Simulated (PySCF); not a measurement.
# Run report: C$_{2}$H$_{6}$O$_{3}$Si, geometry relaxation

- system: C$_{2}$H$_{6}$O$_{3}$Si, SMILES CC(=O)O[SiH2]O
- method: PBE0-D3(BJ)/def2-SVP geometry optimisation, gas phase (PySCF 2.14.0)

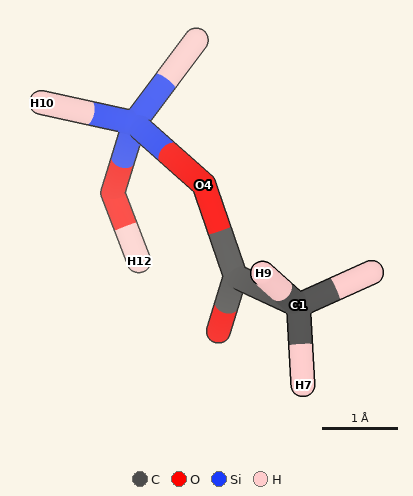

*The input geometry (stick view, seen at a tilt; atoms are numbered from 1 in the order of the input).*

Bond lengths as drawn: C–C 1.53 Å, C–H 1.07 to 1.11 Å, C–O 1.21 to 1.30 Å, H–O 0.98 Å, H–Si 1.44 to 1.46 Å and O–Si 1.61 to 1.72 Å.

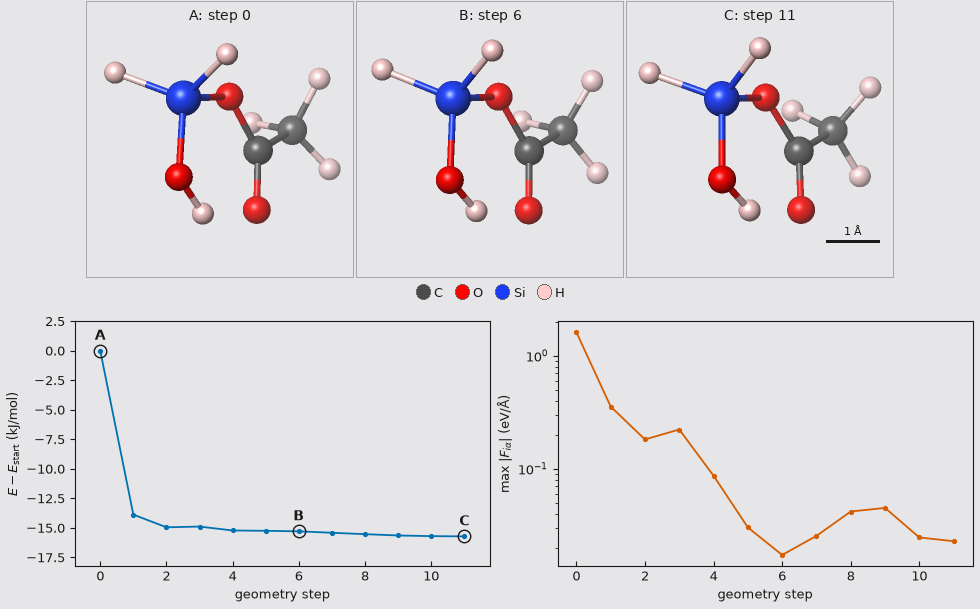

*Frames of the relaxation (ball-and-stick view, seen at a tilt) above the curves, on which the letters mark them (steps are counted from 0).*

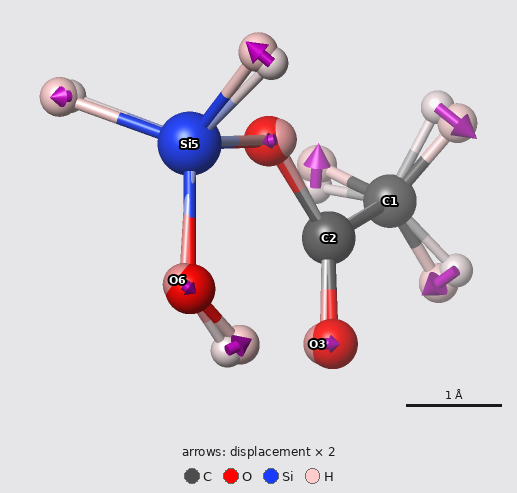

*Start (faint) and end (solid) with the displacements as pink arrows, magnified 2 times (ball-and-stick view, seen at a tilt). The two geometries are laid on each other by the best rigid fit.*

The atom that moves furthest after the best rigid fit is H9 (0.27 Å). By element the largest moves are H 0.27 Å, O 0.09 Å, Si 0.04 Å, C 0.03 Å. Among the contacts that change: Si5–H11 1.435 → 1.485 Å, Si5–O6 1.609 → 1.641 Å, C2–O4 1.302 → 1.333 Å, C1–C2 1.526 → 1.497 Å. Among the angles that change: H10–Si5–H11 118.1° → 110.7°, Si5–O6–H12 116.3° → 110.3°, O4–Si5–H10 102.5° → 105.4°. The energy falls by 15.7 kJ/mol in 11 geometry steps. The largest force component goes from 1.6 to 0.023 eV/Å. (Atoms are counted from 1 in the order of the input.)

The input and output of the run follow.

Input
```
{"job": {"xc": "PBE0", "basis": "def2-SVP", "d3": "d3bj", "grid": 1, "shake": 0.01, "kind": "geom"}, "charge": 0, "multiplicity": 1}
C      2.121610     0.014160     0.194590
C      0.625340    -0.260190     0.315610
O      0.154550    -1.094440     1.051000
O     -0.074700     0.491160    -0.484910
Si    -1.779300     0.449440    -0.681840
O     -2.440820    -0.680150     0.252920
H      2.643540    -0.346980     1.055180
H      2.489390    -0.447140    -0.711470
H      2.255760     1.114750     0.101830
H     -2.183840     1.782030    -0.227590
H     -1.944610     0.128820    -2.071030
H     -1.827240    -1.179720     0.829080
```

The first line tells a small driver script what to run in PySCF; the rest is the geometry in Å.

Command:
```bash
OMP_NUM_THREADS=1 python <driver script> task.json out
```

The program's output
```
step   0  E = -594.31287283  max force = 0.031424
step   1  E = -594.31815505  max force = 0.006909
step   2  E = -594.31856456  max force = 0.003539
step   3  E = -594.31854071  max force = 0.004330
step   4  E = -594.31866698  max force = 0.001691
step   5  E = -594.31867763  max force = 0.000589
step   6  E = -594.31869459  max force = 0.000336
step   7  E = -594.31874079  max force = 0.000496
step   8  E = -594.31878565  max force = 0.000815
step   9  E = -594.31882810  max force = 0.000876
step  10  E = -594.31884913  max force = 0.000480
step  11  E = -594.31885744  max force = 0.000446
optimisation converged
```

Trajectory as extended XYZ (Å, eV, eV/Å), 9 of the 12 frames kept, from step=0 to step=11
```
12
Properties=species:S:1:pos:R:3:forces:R:3 step=0 energy=-16172.07700
C     2.1216    0.0142    0.1946   -1.3836   1.2163  -0.0746
C     0.6253   -0.2602    0.3156    1.6159  -0.4404   0.4264
O     0.1545   -1.0944    1.0510   -0.1564  -0.2751   0.3045
O    -0.0747    0.4912   -0.4849   -0.6092   0.6026  -0.7225
Si   -1.7793    0.4494   -0.6818    0.6709   0.4475   0.5511
O    -2.4408   -0.6802    0.2529   -0.3750  -1.1134   0.8953
H     2.6435   -0.3470    1.0552    0.4716  -0.4779   0.7289
H     2.4894   -0.4471   -0.7115    0.2678  -0.3000  -0.5314
H     2.2558    1.1147    0.1018    0.0659  -0.4665  -0.0297
H    -2.1838    1.7820   -0.2276   -0.2325   0.4505  -0.2115
H    -1.9446    0.1288   -2.0710   -0.2604   0.0488  -1.0405
H    -1.8272   -1.1797    0.8291   -0.0749   0.3075  -0.2961
12
Properties=species:S:1:pos:R:3:forces:R:3 step=1 energy=-16172.22074
C     2.1032   -0.0503    0.1939    0.2782  -0.1737   0.0905
C     0.6346   -0.2640    0.3522   -0.3553   0.1459  -0.1960
O     0.1428   -1.0557    1.1275    0.0776   0.0587  -0.0433
O    -0.0930    0.4967   -0.4764    0.2002  -0.1413   0.1662
Si   -1.8023    0.4856   -0.6639    0.0361  -0.0384  -0.1701
O    -2.4118   -0.6805    0.3199    0.0325   0.1523  -0.0999
H     2.6392   -0.4745    1.0568   -0.0876   0.0228  -0.1512
H     2.4436   -0.5542   -0.7280   -0.0693   0.0162   0.0901
H     2.3398    1.0123    0.0795   -0.0426   0.1341  -0.0026
H    -2.2538    1.8637   -0.3520   -0.0087   0.0318   0.1354
H    -2.0319    0.2298   -2.1121   -0.0054  -0.0836   0.0515
H    -1.6627   -1.0522    0.8293   -0.0558  -0.1248   0.1294
12
Properties=species:S:1:pos:R:3:forces:R:3 step=3 energy=-16172.23123
C     2.1126   -0.0408    0.1850   -0.0665  -0.0084   0.0428
C     0.6390   -0.2678    0.3326   -0.0740   0.0514  -0.0093
O     0.1339   -1.0540    1.1026    0.2227  -0.0992   0.1134
O    -0.0760    0.4859   -0.4975   -0.0149   0.0866  -0.1618
Si   -1.7842    0.4829   -0.6654   -0.0823  -0.0144   0.1024
O    -2.4213   -0.6532    0.3342   -0.0195  -0.0017  -0.0231
H     2.6438   -0.4775    1.0356    0.0470  -0.0213   0.0479
H     2.4499   -0.5302   -0.7408    0.0099   0.0015  -0.0384
H     2.3275    1.0331    0.0880   -0.0120  -0.0567   0.0164
H    -2.2093    1.8654   -0.3180    0.0031  -0.0188  -0.0246
H    -2.0471    0.1913   -2.0976    0.0092   0.0090  -0.0110
H    -1.7211   -1.0785    0.8679   -0.0227   0.0722  -0.0547
12
Properties=species:S:1:pos:R:3:forces:R:3 step=4 energy=-16172.23467
C     2.1142   -0.0421    0.1832   -0.0357   0.0227  -0.0227
C     0.6405   -0.2646    0.3340    0.0869  -0.0334   0.0473
O     0.1581   -1.0553    1.1143   -0.0424   0.0099  -0.0140
O    -0.0816    0.4851   -0.4965   -0.0066  -0.0169  -0.0331
Si   -1.7906    0.4839   -0.6635   -0.0289   0.0135   0.0257
O    -2.4292   -0.6526    0.3329   -0.0111  -0.0064  -0.0093
H     2.6472   -0.4813    1.0329    0.0065  -0.0083   0.0118
H     2.4491   -0.5299   -0.7452    0.0031   0.0106  -0.0181
H     2.3319    1.0300    0.0880    0.0124  -0.0017   0.0054
H    -2.2149    1.8662   -0.3191   -0.0030  -0.0051  -0.0093
H    -2.0510    0.1923   -2.0963    0.0060   0.0096  -0.0081
H    -1.7260   -1.0751    0.8618    0.0128   0.0056   0.0244
12
Properties=species:S:1:pos:R:3:forces:R:3 step=6 energy=-16172.23542
C     2.1150   -0.0407    0.1768    0.0042  -0.0173   0.0011
C     0.6435   -0.2727    0.3280   -0.0111   0.0055   0.0011
O     0.1608   -1.0667    1.1046    0.0068   0.0091   0.0109
O    -0.0825    0.4768   -0.5009   -0.0011  -0.0092  -0.0131
Si   -1.7933    0.4822   -0.6576    0.0095  -0.0042  -0.0003
O    -2.4310   -0.6451    0.3499   -0.0017   0.0027   0.0044
H     2.6527   -0.4904    1.0189   -0.0016  -0.0028  -0.0101
H     2.4506   -0.5103   -0.7611   -0.0024   0.0110  -0.0039
H     2.3286    1.0336    0.0988   -0.0009   0.0036   0.0067
H    -2.2118    1.8682   -0.3229   -0.0008   0.0026   0.0022
H    -2.0586    0.1848   -2.0889   -0.0040   0.0015   0.0027
H    -1.7262   -1.0633    0.8809    0.0032  -0.0023  -0.0018
12
Properties=species:S:1:pos:R:3:forces:R:3 step=7 energy=-16172.23667
C     2.1166   -0.0425    0.1554    0.0018   0.0048  -0.0074
C     0.6465   -0.2716    0.3209    0.0013   0.0144  -0.0117
O     0.1696   -1.0532    1.1130    0.0019  -0.0163   0.0226
O    -0.0856    0.4669   -0.5129    0.0126  -0.0135  -0.0063
Si   -1.7981    0.4795   -0.6427   -0.0011  -0.0005   0.0134
O    -2.4250   -0.6373    0.3826   -0.0255  -0.0082  -0.0066
H     2.6639   -0.5147    0.9784    0.0013  -0.0043  -0.0027
H     2.4381   -0.4847   -0.8002   -0.0004   0.0085  -0.0079
H     2.3313    1.0338    0.1045    0.0001  -0.0069   0.0064
H    -2.2045    1.8694   -0.3082   -0.0038  -0.0006  -0.0048
H    -2.0886    0.1731   -2.0670   -0.0006   0.0060  -0.0001
H    -1.7164   -1.0620    0.9028    0.0124   0.0165   0.0051
12
Properties=species:S:1:pos:R:3:forces:R:3 step=8 energy=-16172.23790
C     2.1190   -0.0448    0.1251    0.0030   0.0064  -0.0183
C     0.6516   -0.2758    0.3095   -0.0011   0.0419  -0.0110
O     0.1846   -1.0441    1.1200   -0.0029  -0.0326   0.0201
O    -0.0908    0.4511   -0.5261    0.0208  -0.0191   0.0073
Si   -1.8054    0.4760   -0.6209   -0.0006   0.0021   0.0103
O    -2.4199   -0.6243    0.4291   -0.0311  -0.0161  -0.0092
H     2.6807   -0.5483    0.9192    0.0003  -0.0050  -0.0009
H     2.4221   -0.4441   -0.8547    0.0030   0.0053  -0.0071
H     2.3333    1.0331    0.1154   -0.0027  -0.0101   0.0065
H    -2.1956    1.8720   -0.2925   -0.0024  -0.0012  -0.0053
H    -2.1268    0.1574   -2.0358   -0.0005   0.0054  -0.0001
H    -1.7050   -1.0516    0.9383    0.0141   0.0231   0.0077
12
Properties=species:S:1:pos:R:3:forces:R:3 step=10 energy=-16172.23962
C     2.1230   -0.0532    0.0518    0.0036  -0.0046  -0.0113
C     0.6632   -0.2847    0.2877   -0.0138   0.0215  -0.0195
O     0.2216   -1.0319    1.1317   -0.0008  -0.0093   0.0005
O    -0.1051    0.4243   -0.5402    0.0056   0.0044   0.0247
Si   -1.8216    0.4701   -0.5688    0.0011   0.0032  -0.0082
O    -2.4089   -0.5974    0.5298   -0.0009  -0.0158  -0.0031
H     2.7161   -0.6330    0.7670    0.0025  -0.0019   0.0008
H     2.3757   -0.3447   -0.9784    0.0018  -0.0028   0.0013
H     2.3462    1.0195    0.1453   -0.0024  -0.0031   0.0063
H    -2.1848    1.8779   -0.2604    0.0052   0.0011   0.0011
H    -2.1999    0.1244   -1.9631   -0.0028  -0.0009   0.0023
H    -1.6777   -1.0145    1.0244    0.0008   0.0083   0.0051
12
Properties=species:S:1:pos:R:3:forces:R:3 step=11 energy=-16172.23985
C     2.1231   -0.0571    0.0399   -0.0034   0.0025  -0.0087
C     0.6637   -0.2837    0.2834    0.0035  -0.0107  -0.0146
O     0.2260   -1.0316    1.1292   -0.0054   0.0024   0.0046
O    -0.1080    0.4278   -0.5383    0.0143   0.0125   0.0229
Si   -1.8247    0.4709   -0.5603   -0.0104  -0.0050  -0.0034
O    -2.4045   -0.5958    0.5434   -0.0018   0.0024  -0.0090
H     2.7184   -0.6525    0.7403   -0.0023  -0.0011  -0.0001
H     2.3670   -0.3297   -0.9974    0.0007  -0.0012   0.0003
H     2.3525    1.0124    0.1533    0.0014   0.0019   0.0018
H    -2.1885    1.8791   -0.2544    0.0059   0.0022   0.0019
H    -2.2084    0.1208   -1.9519   -0.0039  -0.0010   0.0026
H    -1.6690   -1.0041    1.0393    0.0014  -0.0049   0.0017
```

Summary

| quantity | value |
| --- | --- |
| outcome | converged |
| total energy | −594.318857 hartree |
| dipole moment | 2.62 D |
| point group | C1 |
| hardware | 1 CPU thread, shared host |
| wall time | 65 s |
| peak memory | 0.51 GiB |

Hardware: one thread of Arm Neoverse V1. The machine was shared with other jobs.
